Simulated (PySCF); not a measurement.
# CH2FO (SMILES [O]CF) at 3 levels

We compute a comparison of 3 runs (U-wB97X-V/STO-6G, NEVPT2(3,3)/STO-6G, UCISD/STO-6G) of CH2FO. Input form: a Python script.

Program for the calculation: PySCF 2.14.0.

12 further runs of the same task are left out: 6 that didn't finish, 6 set aside as unsound or not needed.

## Step 1: The molecule

The species is CH2FO (5 atoms), meant as a doublet with charge 0. As SMILES, `[O]CF`. The C2–F3 distance was set to 3.028 Å, away from the relaxed value. At this shape a bond of the SMILES string is far longer than usual.

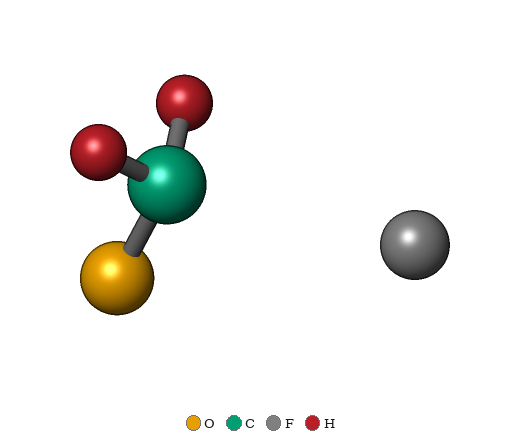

Viewed from a chosen angle; oxygen amber, carbon teal, fluorine grey, hydrogen red.

## Step 2: The energy at U-wB97X-V/STO-6G (run 1)

Contents of run.py:

```python
from pyscf import gto, dft

mol = gto.Mole()
mol.atom = [
    ('O', (-2.460829, 0.397581, -0.338246)),
    ('C', (-1.347729, 0.182581, -0.981246)),
    ('F', (1.105500, -0.174700, 0.757200)),
    ('H', (-1.451029, -0.729919, -1.603446)),
    ('H', (-1.148629, 1.030381, -1.668546)),
]
mol.max_memory = 1860
mol.basis = 'sto-6g'
mol.verbose = 3
mol.spin = 1
mol.build()

mf = dft.UKS(mol, xc='wb97x-v')
mf.grids.level = 5
mf.conv_tol = 1e-10
mf.nlcgrids.level = 1
mf.kernel()
if not mf.converged:
    mf = mf.newton().run(mf.mo_coeff, mf.mo_occ)

etot = mf.e_tot
print('E(%s) = %.9f' % ('WB97X-V', etot))
```

Command:

```sh
$ OMP_NUM_THREADS=1 python run.py
```

The log of the run:

```text
WARN: HOMO 0.0612224613208591 >= LUMO 0.0612113038414651

converged SCF energy = -213.170764838691  <S^2> = 0.75003263  2S+1 = 2.0000326
E(WB97X-V) = -213.170764839
```

Wall time 75 s (1 thread of AMD EPYC 7R43 (Zen 3), shared host); peak memory 0.2 GiB.

## Step 3: The energy at NEVPT2(3,3)/STO-6G (run 2)

Contents of run.py:

```python
import numpy
from pyscf import gto, scf, mp, mcscf, mrpt

mol = gto.M(
    atom='''
O       -2.460829       0.397581      -0.338246
C       -1.347729       0.182581      -0.981246
F        1.105500      -0.174700       0.757200
H       -1.451029      -0.729919      -1.603446
H       -1.148629       1.030381      -1.668546
''',
    spin=1,
    basis='sto-6g',
    charge=0,
    verbose=4,
    max_memory=1860,
)

calc0 = scf.ROHF(mol)
calc0.conv_tol = 1e-10
calc0.kernel()
if not calc0.converged:
    calc0 = calc0.newton().run(calc0.mo_coeff, calc0.mo_occ)

pt = mp.MP2(scf.addons.convert_to_uhf(calc0)).run()
noons, natorbs = mcscf.addons.make_natural_orbitals(pt)
print('natural occupations', numpy.round(noons[:40], 4))
cas = mcscf.CASSCF(calc0, 3, 3)
cas.fix_spin_(ss=0.75)
cas.natorb = True
cas.kernel(natorbs)
e_pt2 = mrpt.NEVPT(cas).kernel()
e_final = cas.e_tot + e_pt2
print('E = %.10f Eh' % e_final)
```

Command:

```sh
$ OMP_NUM_THREADS=1 python run.py
```

The log of the run:

```text
PySCF version 2.14.0

[... 40 lines left out ...]
WARN: HOMO 0.176523265688367 >= LUMO 0.176638345687735
[... 5 lines left out ...]
WARN: HOMO 0.026399817692305 >= LUMO -0.156498230757313
[... 70 lines left out ...]
converged SCF energy = -212.291717919822
[... 32 lines left out ...]
sorting_mo_energy = False
[... 56 lines left out ...]
1-step CASSCF converged in  21 macro (199 JK  40 micro) steps
[... 2 lines left out ...]
Natural orbital (expansion on meta-Lowdin AOs) in CAS space
[... 9 lines left out ...]
CASSCF energy = -212.371924777853
[... 2 lines left out ...]
******** <class 'pyscf.mrpt.nevpt2.NEVPT'> ********
NEVPT2 (2e+1e, 3o), ncore = 11, nvir = 3
root = 0
Natural occ [1.76586899 1.         0.23413101]
Natural orbital (expansion on meta-Lowdin AOs) in CAS space
               #1        #2        #3
0 O 1s           0.00028   0.00000   0.00017
0 O 2s          -0.02884  -0.00001   0.01073
0 O 2px          0.32589   0.00060  -0.39489
[... 13 lines of this table left out ...]
4 H 1s          -0.00297  -0.00118  -0.09719
<CAS-nat-orb|mo-hf>  12     11       0.98768966
<CAS-nat-orb|mo-hf>  13     10       0.99563727
<CAS-nat-orb|mo-hf>  14     14      -0.99435698
Sr    (-1)',   E = -0.00000000086981
Si    (+1)',   E = -0.00000342802172
Sijrs (0)  ,   E = -0.04058428138331
Sijr  (+1) ,   E = -0.00205870557645
Srsi  (-1) ,   E = -0.00125046615819
Srs   (-2) ,   E = -0.00016933201868
Sij   (+2) ,   E = -0.00142138030388
Sir   (0)' ,   E = -0.02178162202557
Nevpt2 Energy = -0.067269216357620
E = -212.4391939942 Eh
```

It took 1.5 s on 1 thread of AMD EPYC 7R43 (Zen 3), shared host; peak memory 0.12 GiB.

## Step 4: The energy at UCISD/STO-6G (run 3)

Contents of calc.py:

```python
from pyscf import gto, ci

mol = gto.Mole()
mol.atom = [
    ('O', (-2.460829, 0.397581, -0.338246)),
    ('C', (-1.347729, 0.182581, -0.981246)),
    ('F', (1.105500, -0.174700, 0.757200)),
    ('H', (-1.451029, -0.729919, -1.603446)),
    ('H', (-1.148629, 1.030381, -1.668546)),
]
mol.spin = 1
mol.verbose = 3
mol.basis = 'sto-6g'
mol.max_memory = 1860
mol.build()

myscf = mol.UHF()
myscf.conv_tol = 1e-10
myscf.kernel()
if not myscf.converged:
    myscf = myscf.newton().run(myscf.mo_coeff, myscf.mo_occ)

cisd = ci.CISD(myscf, frozen=3)
cisd.kernel()
e_final = cisd.e_tot
print('E = %.10f Eh' % e_final)
```

Command:

```sh
$ OMP_NUM_THREADS=1 python calc.py
```

The log of the run:

```text
WARN: HOMO 0.176517602608615 >= LUMO 0.176558288796515

converged SCF energy = -212.314371091484  <S^2> = 1.7525722  2S+1 = 2.8302454
E(UCISD) = -212.3957622088204  E_corr = -0.08139111733629101
E = -212.3957622088 Eh
```

Run time: 1.1 s. Hardware: 1 thread of AMD EPYC 7R43 (Zen 3), shared host; peak memory 0.12 GiB.

## Step 5: All runs side by side

| run | level | integration grid | nlc grid | energy (Eh) | dipole moment (D) of the reference | HOMO energy (eV) | LUMO energy (eV) | wall time |
| --- | --- | --- | --- | --- | --- | --- | --- | --- |
| 1 | U-wB97X-V/STO-6G | 5 | 1 | -213.170765 | 1.21 | -7.11 | 2.80 | 75 s |
| 2 | NEVPT2(3,3)/STO-6G | – | – | -212.439194 | 1.33 | – | – | 1.5 s |
| 3 | UCISD/STO-6G | – | – | -212.395762 | 0.91 | -8.54 | 7.90 | 1.1 s |

## Step 6: Outcome

| quantity | value |
| --- | --- |
| run 3: total energy | -212.39576 Eh |
| run 3: dipole moment (Hartree–Fock density) | 0.91 D |
| run 3: HOMO energy (Hartree–Fock orbitals) (highest over α and β) | -8.54 eV |
| run 3: LUMO energy (Hartree–Fock orbitals) (lowest over α and β) | 7.90 eV |
| run 3: correlation energy (3 core orbitals frozen) | -81.4 mEh |
| run 3: ⟨S²⟩ of the reference determinant | 1.753 |

In words: In runs 1, 2, 3 the basis is minimal, so the values are rough. Spin contamination of the reference: run 3 ⟨S²⟩ = 1.75. Where it is this large, the reference is a mixture of spin states, and values that rest on it are in doubt. All runs together took 77 s, the longest 75 s.
